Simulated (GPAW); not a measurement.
## Run report: SiOF₃, property calculation

- system: SiOF₃, multiplicity 2, SMILES [O][Si](F)(F)F
- method: PBE/dzp, UKS, scalar-relativistic datasets (GPAW 26.7.0)

The geometry comes from this level: GFN2-xTB.

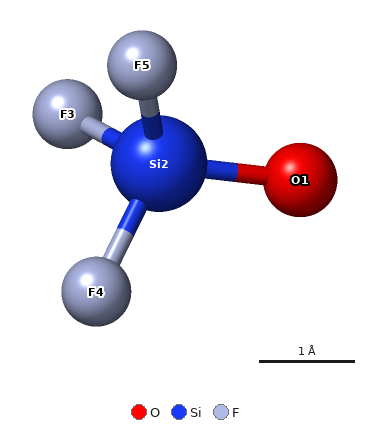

Fig. 1: The input geometry (ball-and-stick view, seen at a tilt; atoms are numbered from 1 in the order of the input). Bond lengths as drawn: F–Si 1.59 Å and O–Si 1.57 Å.

Input file (calc.py):
```python
import numpy as np
from ase.io import read
from ase.units import Debye
from gpaw import GPAW

system = read('f3osi.sdf')
system.center(vacuum=4.5)
system.set_initial_magnetic_moments([0.2, 0.2, 0.2, 0.2, 0.2])

gpaw_calc = GPAW(mode='lcao',
                 xc='PBE',
                 maxiter=100,
                 symmetry='off',
                 occupations={'name': 'fermi-dirac', 'width': 0.02, 'fixmagmom': True},
                 basis='dzp',
                 h=0.2,
                 txt='-')
system.calc = gpaw_calc

energy = system.get_potential_energy()
print(f'Energy = {energy:.5f} eV')
forces = system.get_forces()
print('Forces (eV/Ang)')
for symbol, f in zip(system.symbols, forces):
    print(f'{symbol:2} {f[0]:9.4f} {f[1]:9.4f} {f[2]:9.4f}')
dipole = system.get_dipole_moment() / Debye
print(f'Dipole                  {np.linalg.norm(dipole):.3f} D')
```

File f3osi.sdf:
```

     RDKit          3D

  5  4  0  0  0  0  0  0  0  0999 V2000
    1.0402    1.2588    0.0132 O   0  0  0  0  0  1  0  0  0  0  0  0
    0.0421    0.0504    0.0010 Si  0  0  0  0  0  4  0  0  0  0  0  0
   -1.3170    0.3633   -0.7574 F   0  0  0  0  0  0  0  0  0  0  0  0
    0.6270   -1.2441   -0.7073 F   0  0  0  0  0  0  0  0  0  0  0  0
   -0.3923   -0.4285    1.4505 F   0  0  0  0  0  0  0  0  0  0  0  0
  2  1  1  0
  3  2  1  0
  4  2  1  0
  5  2  1  0
M  RAD  1   1   2
M  END
$$$$
```

Hardware: 1 thread of AMD EPYC (Zen 3), 189 GiB of memory available, shared host.

Launched with:
```bash
python calc.py
```

What the program printed:
```
__  _  _
 | _ |_)|_||  |
 |__||  | ||/\| - 26.7.0

units:  Angstrom and eV
cores:  1
OpenMP: False

Versions:
  Python: 3.12.14
  ASE:    3.29.0
  Numpy:  2.5.5
  Scipy:  1.18.1
  Libxc:  7.0.0

Input parameters:
  mode=LCAO(),
  basis={'default': 'dzp'},
  h=0.2,
  maxiter=100,
  occupations=Occupations(name='fermi-dirac', width=0.02, fixmagmom=True),
  symmetry=Symmetry(point_group=False, time_reversal=False),
  xc=XC(name='PBE')
        .---------------------------.
       /|                           |
      / |                           |
     /  |                           |
    /   |                           |
   /    |                           |
  /     |                           |
 *      |                           |
 |      |                           |
 |      |         F                 |
 |      |             O             |
 |      |          Si               |
 |      |       F                   |
 |      |           F               |
 |      .---------------------------.
 |     /                           /
 |    /                           /
 |   /                           /
 |  /                           /
 | /                           /
 |/                           /
 *---------------------------*

Atoms  # Å, Bohr magnetons
|   | symbol |        x |        y |        z |    initial magnetic moments |
|---|--------|----------|----------|----------|-----------------------------|
| 0 |      O | 6.857200 | 7.002900 | 5.270600 | ( 0.0000,  0.0000,  0.2000) |
| 1 |     Si | 5.859100 | 5.794500 | 5.258400 | ( 0.0000,  0.0000,  0.2000) |
| 2 |      F | 4.500000 | 6.107400 | 4.500000 | ( 0.0000,  0.0000,  0.2000) |
| 3 |      F | 6.444000 | 4.500000 | 4.550100 | ( 0.0000,  0.0000,  0.2000) |
| 4 |      F | 5.424700 | 5.315600 | 6.707900 | ( 0.0000,  0.0000,  0.2000) |

Unit cell  # Å
| periodic |         x |         y |         z |   lengths |    angles |
|----------|-----------|-----------|-----------|-----------|-----------|
|       no | 11.357200 |  0.000000 |  0.000000 | 11.357200 | 90.000000 |
|       no |  0.000000 | 11.502900 |  0.000000 | 11.502900 | 90.000000 |
|       no |  0.000000 |  0.000000 | 11.207900 | 11.207900 | 90.000000 |

Number of symmetries: 1
Symmetry operations  # r_c * U_cc + t_c -> r_c
|   | kind |            matrix            |
|---|------|------------------------------|
| 0 |  E   |  1, 0, 0,  0, 1, 0,  0, 0, 1 |

BZ-sampling:
  Number of BZ points: 1
  Number of IBZ points: 1

  Monkhorst-Pack size: [1, 1, 1]
  Monkhorst-Pack shift: [0, 0, 0]

K-points  # in reciprocal-cell coordinates
|   |                                coordinates |     weight |
|---|--------------------------------------------|------------|
| 0 | (  0.00000000,   0.00000000,   0.00000000) | 1.00000000 |

basis functions: 65
Spin-components: 2 (collinear spins)
Bands:           20
Projectors:      25
Spin-degeneracy: 1
Datatype:        <class 'float'>

  Storage: CPU
  Wave functions: 20_800 bytes (20_800 per core)

Parallelization:
  kpt:    1
  domain: 1
  band:   1

Density:
  Valence electrons: 31.0
  Components: 2
  Grid points: [56 56 56]
  Charge: 0.0  # |e|

Potential:
  Grid points: [56 56 56]

species:
  O:
    name:    Oxygen
    Z:       8.0
    valence: 6
    core:    2
    charge:  0.0  # [|e|]
    file:    O.PBE.gz
    compensation charges:
      type: gauss
      rc: 0.21  # [Å]
      lmax: 2
    cutoffs:
      filter: 1.17  # [Å]
      core: 0.83  # [Å]
    projectors
    | kind |    occ | energy [eV] | rcut [Å] |
    |------|--------|-------------|----------|
    |   2s |  2.000 |     -23.961 |    0.688 |
    |   2p |  4.000 |      -9.029 |    0.598 |
    |    s |        |       3.251 |    0.688 |
    |    p |        |      18.182 |    0.598 |
    |    d |        |       0.000 |    0.619 |

    LCAO basis set for O:
      Name: dzp
      File: O.dzp.basis.gz
      Number of radial functions: 5
      Number of spherical harmonics: 13
        l=0, rc=4.3438 Bohr: 2s-sz confined orbital
        l=1, rc=5.3906 Bohr: 2p-sz confined orbital
        l=0, rc=2.2969 Bohr: 2s-dz split-valence wave
        l=1, rc=2.8906 Bohr: 2p-dz split-valence wave
        l=2, rc=5.3906 Bohr: d-type Gaussian polarization
      Number of RI-basis functions 0

  Si:
    name:    Silicon
    Z:       14.0
    valence: 4
    core:    10
    charge:  0.0  # [|e|]
    file:    Si.PBE.gz
    compensation charges:
      type: gauss
      rc: 0.33  # [Å]
      lmax: 2
    cutoffs:
      filter: 1.86  # [Å]
      core: 2.06  # [Å]
    projectors
    | kind |    occ | energy [eV] | rcut [Å] |
    |------|--------|-------------|----------|
    |   3s |  2.000 |     -10.812 |    1.058 |
    |   3p |  2.000 |      -4.081 |    1.058 |
    |    s |        |      16.399 |    1.058 |
    |    p |        |      23.130 |    1.058 |
    |    d |        |       0.000 |    1.058 |

    LCAO basis set for Si:
      Name: dzp
      File: Si.dzp.basis.gz
      Number of radial functions: 5
      Number of spherical harmonics: 13
        l=0, rc=6.8594 Bohr: 3s-sz confined orbital
        l=1, rc=9.0625 Bohr: 3p-sz confined orbital
        l=0, rc=3.8906 Bohr: 3s-dz split-valence wave
        l=1, rc=5.2344 Bohr: 3p-dz split-valence wave
        l=2, rc=9.0625 Bohr: d-type Gaussian polarization
      Number of RI-basis functions 0

  F:
    name:    Fluorine
    Z:       9.0
    valence: 7
    core:    2
    charge:  0.0  # [|e|]
    file:    F.PBE.gz
    compensation charges:
      type: gauss
      rc: 0.20  # [Å]
      lmax: 2
    cutoffs:
      filter: 1.14  # [Å]
      core: 0.74  # [Å]
    projectors
    | kind |    occ | energy [eV] | rcut [Å] |
    |------|--------|-------------|----------|
    |   2s |  2.000 |     -29.898 |    0.635 |
    |   2p |  5.000 |     -11.110 |    0.635 |
    |    s |        |      -2.687 |    0.635 |
    |    p |        |      16.102 |    0.635 |
    |    d |        |       0.000 |    0.635 |

    LCAO basis set for F:
      Name: dzp
      File: F.dzp.basis.gz
      Number of radial functions: 5
      Number of spherical harmonics: 13
        l=0, rc=3.8594 Bohr: 2s-sz confined orbital
        l=1, rc=4.8750 Bohr: 2p-sz confined orbital
        l=0, rc=2.0156 Bohr: 2s-dz split-valence wave
        l=1, rc=2.6094 Bohr: 2p-dz split-valence wave
        l=2, rc=4.8750 Bohr: d-type Gaussian polarization
      Number of RI-basis functions 0

Reference energy: -18069.438907  # eV

eigensolver:
  <gpaw.new.lcao.eigensolver.LCAOEigensolver object at 0x7fa71ce86db0>
density mixing:
  MSR1-Mixer
  Pratt-step length: 0.05
  Maximum mixing coefficient: 0.75
  Old densities: 10
  SVD Regularization: 0.005
  Good broyden scale: 1.0
  Trust region scale: 1.0
  Backstep threshold: 4.0
  History deletion threshold: 6.0
  Fourier metric: weight=20.0, sigma=0.015

occupation numbers:
  Fixed magnetic moment: 1.000
  Fermi-Dirac:
    width: 0.0200  # eV

FastPoissonSolver using
    Stencil: 6*3+1=19 point O(h^6) finite-difference Laplacian
    FFT axes: []
    FST axes: [np.int64(0), np.int64(1), np.int64(2)]

xc functional:
  name: PBE with 2 nearest neighbor stencil
interpolation: tri-quintic # 5. degree polynomial

        .---------------------------.
       /|                           |
      / |                           |
     /  |                           |
    /   |                           |
   /    |                           |
  /     |                           |
 *      |                           |
 |      |                           |
 |      |         F                 |
 |      |             O             |
 |      |          Si               |
 |      |       F                   |
 |      |           F               |
 |      .---------------------------.
 |     /                           /
 |    /                           /
 |   /                           /
 |  /                           /
 | /                           /
 |/                           /
 *---------------------------*

Atoms  # Å, Bohr magnetons
|   | symbol |        x |        y |        z |    initial magnetic moments |
|---|--------|----------|----------|----------|-----------------------------|
| 0 |      O | 6.857200 | 7.002900 | 5.270600 | ( 0.0000,  0.0000,  0.2000) |
| 1 |     Si | 5.859100 | 5.794500 | 5.258400 | ( 0.0000,  0.0000,  0.2000) |
| 2 |      F | 4.500000 | 6.107400 | 4.500000 | ( 0.0000,  0.0000,  0.2000) |
| 3 |      F | 6.444000 | 4.500000 | 4.550100 | ( 0.0000,  0.0000,  0.2000) |
| 4 |      F | 5.424700 | 5.315600 | 6.707900 | ( 0.0000,  0.0000,  0.2000) |

Unit cell  # Å
| periodic |         x |         y |         z |   lengths |    angles |
|----------|-----------|-----------|-----------|-----------|-----------|
|       no | 11.357200 |  0.000000 |  0.000000 | 11.357200 | 90.000000 |
|       no |  0.000000 | 11.502900 |  0.000000 | 11.502900 | 90.000000 |
|       no |  0.000000 |  0.000000 | 11.207900 | 11.207900 | 90.000000 |

Number of symmetries: 1
Symmetry operations  # r_c * U_cc + t_c -> r_c
|   | kind |            matrix            |
|---|------|------------------------------|
| 0 |  E   |  1, 0, 0,  0, 1, 0,  0, 0, 1 |

BZ-sampling:
  Number of BZ points: 1
  Number of IBZ points: 1

  Monkhorst-Pack size: [1, 1, 1]
  Monkhorst-Pack shift: [0, 0, 0]

K-points  # in reciprocal-cell coordinates
|   |                                coordinates |     weight |
|---|--------------------------------------------|------------|
| 0 | (  0.00000000,   0.00000000,   0.00000000) | 1.00000000 |

basis functions: 65
Spin-components: 2 (collinear spins)
Bands:           20
Projectors:      25
Spin-degeneracy: 1
Datatype:        <class 'float'>

  Storage: CPU
  Wave functions: 20_800 bytes (20_800 per core)

Parallelization:
  kpt:    1
  domain: 1
  band:   1

Density:
  Valence electrons: 31.0
  Components: 2
  Grid points: [56 56 56]
  Charge: 0.0  # |e|

Potential:
  Grid points: [56 56 56]

species:
  O:
    name:    Oxygen
    Z:       8.0
    valence: 6
    core:    2
    charge:  0.0  # [|e|]
    file:    O.PBE.gz
    compensation charges:
      type: gauss
      rc: 0.21  # [Å]
      lmax: 2
    cutoffs:
      filter: 1.17  # [Å]
      core: 0.83  # [Å]
    projectors
    | kind |    occ | energy [eV] | rcut [Å] |
    |------|--------|-------------|----------|
    |   2s |  2.000 |     -23.961 |    0.688 |
    |   2p |  4.000 |      -9.029 |    0.598 |
    |    s |        |       3.251 |    0.688 |
    |    p |        |      18.182 |    0.598 |
    |    d |        |       0.000 |    0.619 |

    LCAO basis set for O:
      Name: dzp
      File: O.dzp.basis.gz
      Number of radial functions: 5
      Number of spherical harmonics: 13
        l=0, rc=4.3438 Bohr: 2s-sz confined orbital
        l=1, rc=5.3906 Bohr: 2p-sz confined orbital
        l=0, rc=2.2969 Bohr: 2s-dz split-valence wave
        l=1, rc=2.8906 Bohr: 2p-dz split-valence wave
        l=2, rc=5.3906 Bohr: d-type Gaussian polarization
      Number of RI-basis functions 0

  Si:
    name:    Silicon
    Z:       14.0
    valence: 4
    core:    10
    charge:  0.0  # [|e|]
    file:    Si.PBE.gz
    compensation charges:
      type: gauss
      rc: 0.33  # [Å]
      lmax: 2
    cutoffs:
      filter: 1.86  # [Å]
      core: 2.06  # [Å]
    projectors
    | kind |    occ | energy [eV] | rcut [Å] |
    |------|--------|-------------|----------|
    |   3s |  2.000 |     -10.812 |    1.058 |
    |   3p |  2.000 |      -4.081 |    1.058 |
    |    s |        |      16.399 |    1.058 |
    |    p |        |      23.130 |    1.058 |
    |    d |        |       0.000 |    1.058 |

    LCAO basis set for Si:
      Name: dzp
      File: Si.dzp.basis.gz
      Number of radial functions: 5
      Number of spherical harmonics: 13
        l=0, rc=6.8594 Bohr: 3s-sz confined orbital
        l=1, rc=9.0625 Bohr: 3p-sz confined orbital
        l=0, rc=3.8906 Bohr: 3s-dz split-valence wave
        l=1, rc=5.2344 Bohr: 3p-dz split-valence wave
        l=2, rc=9.0625 Bohr: d-type Gaussian polarization
      Number of RI-basis functions 0

  F:
    name:    Fluorine
    Z:       9.0
    valence: 7
    core:    2
    charge:  0.0  # [|e|]
    file:    F.PBE.gz
    compensation charges:
      type: gauss
      rc: 0.20  # [Å]
      lmax: 2
    cutoffs:
      filter: 1.14  # [Å]
      core: 0.74  # [Å]
    projectors
    | kind |    occ | energy [eV] | rcut [Å] |
    |------|--------|-------------|----------|
    |   2s |  2.000 |     -29.898 |    0.635 |
    |   2p |  5.000 |     -11.110 |    0.635 |
    |    s |        |      -2.687 |    0.635 |
    |    p |        |      16.102 |    0.635 |
    |    d |        |       0.000 |    0.635 |

    LCAO basis set for F:
      Name: dzp
      File: F.dzp.basis.gz
      Number of radial functions: 5
      Number of spherical harmonics: 13
        l=0, rc=3.8594 Bohr: 2s-sz confined orbital
        l=1, rc=4.8750 Bohr: 2p-sz confined orbital
        l=0, rc=2.0156 Bohr: 2s-dz split-valence wave
        l=1, rc=2.6094 Bohr: 2p-dz split-valence wave
        l=2, rc=4.8750 Bohr: d-type Gaussian polarization
      Number of RI-basis functions 0

Reference energy: -18069.438907  # eV

eigensolver:
  <gpaw.new.lcao.eigensolver.LCAOEigensolver object at 0x7fa71ad51010>
density mixing:
  MSR1-Mixer
  Pratt-step length: 0.05
  Maximum mixing coefficient: 0.75
  Old densities: 10
  SVD Regularization: 0.005
  Good broyden scale: 1.0
  Trust region scale: 1.0
  Backstep threshold: 4.0
  History deletion threshold: 6.0
  Fourier metric: weight=20.0, sigma=0.015

occupation numbers:
  Fixed magnetic moment: 1.000
  Fermi-Dirac:
    width: 0.0200  # eV

FastPoissonSolver using
    Stencil: 6*3+1=19 point O(h^6) finite-difference Laplacian
    FFT axes: []
    FST axes: [np.int64(0), np.int64(1), np.int64(2)]

xc functional:
  name: PBE with 2 nearest neighbor stencil
interpolation: tri-quintic # 5. degree polynomial

Initialization done in: 18.089 s

convergence criteria:
- Maximum [total energy] change in last 3 cyles: 0.0005 eV / valence electron
- Maximum integral of absolute [dens]ity change: 0.0001 electrons / valence electron
- Maximum integral of absolute [eigenst]ate change: 4e-08 eV^2 / valence electron
maximum number of iterations: 100

SCF iterations
|iter     |     time |      energy | eigst |  dens |  magmom |
|---------|----------|-------------|-------|-------|---------|
|iter:   1| 00:00:18 |  -24.139983 |      c|       |  +0.9985|
|iter:   2| 00:00:22 |  -23.925835 |      c| -0.92 |  +0.9986|
|iter:   3| 00:00:26 |  -23.422335 |      c| -0.96 |  +0.9995|
|iter:   4| 00:00:28 |  -23.474554 |      c| -1.46 |  +0.9998|
|iter:   5| 00:00:31 |  -23.500164 |      c| -1.71 |  +0.9999|
|iter:   6| 00:00:35 |  -23.542612 |      c| -1.61 |  +1.0000|
|iter:   7| 00:00:38 |  -23.557913 |      c| -1.74 |  +1.0001|
|iter:   8| 00:00:42 |  -23.588137 |      c| -1.65 |  +1.0001|
|iter:   9| 00:00:45 |  -23.586600 |      c| -2.59 |  +1.0000|
|iter:  10| 00:00:49 |  -23.587697c|      c| -2.63 |  +1.0000|
|iter:  11| 00:00:53 |  -23.587758c|      c| -3.01 |  +1.0000|
|iter:  12| 00:00:56 |  -23.587760c|      c| -3.87 |  +1.0000|
|iter:  13| 00:01:00 |  -23.587769c|      c| -3.98 |  +1.0000|
|iter:  14| 00:01:03 |  -23.587789c|      c| -3.74 |  +1.0000|
|iter:  15| 00:01:06 |  -23.587794c|      c| -3.46 |  +1.0000|
|iter:  16| 00:01:09 |  -23.587942c|      c| -3.74 |  +1.0000|
|iter:  17| 00:01:13 |  -23.587758c|      c| -2.70 |  +1.0000|
|iter:  18| 00:01:18 |  -23.587791c|      c| -3.61 |  +1.0000|
|iter:  19| 00:01:21 |  -23.587861c|      c| -3.84 |  +1.0000|
|iter:  20| 00:01:24 |  -23.587957c|      c| -3.65 |  +1.0000|
|iter:  21| 00:01:28 |  -23.587877c|      c| -3.54 |  +1.0000|
|iter:  22| 00:01:32 |  -23.587807c|      c| -3.16 |  +1.0000|
|iter:  23| 00:01:36 |  -23.587739c|      c| -3.58 |  +1.0000|
|iter:  24| 00:01:40 |  -23.587724c|      c| -4.09c|  +1.0000|

Converged in 24 steps
SCF loop duration: 81.708 s (3.404 s/step)
Energy contributions relative to reference atoms: (reference = -18069.438907)

Energy contributions:
  Kinetic:          41.464507
  Coulomb:         -36.674428
  Zero:              1.546044
  External:          0.000000
  Xc:              -29.923846
  Entropy:          -0.000001
  Spinorbit:         0.000000
  ----------------------------
  Free energy:     -23.587725
  Extrapolated:    -23.587724

dipole moment: (0.063983, 0.072167, -0.027357)  # |e|*Ang

Total magnetic moment: (0.000000, 0.000000, 1.000033)

Local magnetic moments
|        x |        y |         z |
|----------|----------|-----------|
| 0.000000 | 0.000000 |  0.489939 |  # O    0
| 0.000000 | 0.000000 | -0.003617 |  # Si   1
| 0.000000 | 0.000000 |  0.038025 |  # F    2
| 0.000000 | 0.000000 |  0.040264 |  # F    3
| 0.000000 | 0.000000 |  0.009323 |  # F    4

Fermi levels: -4.559, -8.545
Eigenvalues  # (at kpt = [0.000, 0.000, 0.000])
| band index |      eig [eV] | occ [0-1] |      eig [eV] | occ [0-1] |
|------------|---------------|-----------|---------------|-----------|
|          0 |       -31.162 |     1.000 |       -31.091 |     1.000 |
|        ... |               |           |               |           |
|          8 |       -11.486 |     1.000 |       -11.210 |     1.000 |
|          9 |       -11.277 |     1.000 |       -11.152 |     1.000 |
|         10 |       -11.140 |     1.000 |       -10.637 |     1.000 |
|         11 |       -10.744 |     1.000 |       -10.534 |     1.000 |
|         12 |       -10.588 |     1.000 |       -10.299 |     1.000 |
|         13 |       -10.343 |     1.000 |       -10.009 |     1.000 |
|         14 |       -10.047 |     1.000 |        -8.810 |     1.000 |
|         15 |        -9.297 |     1.000 |        -8.279 |     0.000 |
|         16 |         0.644 |     0.000 |         0.823 |     0.000 |
|         17 |         1.686 |     0.000 |         2.066 |     0.000 |
|         18 |         2.003 |     0.000 |         2.105 |     0.000 |
|         19 |         2.821 |     0.000 |         2.929 |     0.000 |

Gap: 8.924 eV
Transition (v -> c):
  (s=1, k=0, n=15, [0.00, 0.00, 0.00]) -> (s=0, k=0, n=16, [0.00, 0.00, 0.00])
No difference between direct/indirect transitions
vacuum-level: 0.000  # V
Energy = -23.58772 eV

Forces  # eV/Ang
|        x |        y |        z |
|----------|----------|----------|
|  2.51732 |  3.00815 | -0.30779 |  # O    0
| -2.29603 | -2.73501 |  0.24319 |  # Si   1
| -0.89460 |  0.71423 | -0.57982 |  # F    2
|  0.89230 | -0.73388 | -0.58558 |  # F    3
| -0.18962 | -0.23977 |  1.12728 |  # F    4

Force computation time: 0.790  # s
Forces (eV/Ang)
O     2.5173    3.0082   -0.3078
Si   -2.2960   -2.7350    0.2432
F    -0.8946    0.7142   -0.5798
F     0.8923   -0.7339   -0.5856
F    -0.1896   -0.2398    1.1273
Dipole                  0.482 D
```

Results in brief:

- outcome: converged
- energy relative to the program's reference atoms: −23.5877 eV
- basis functions: 65
- largest force: 3.935 eV/Å
- dipole moment: 0.48 D
- wall time: 1.7 min
- peak memory: 0.67 GiB
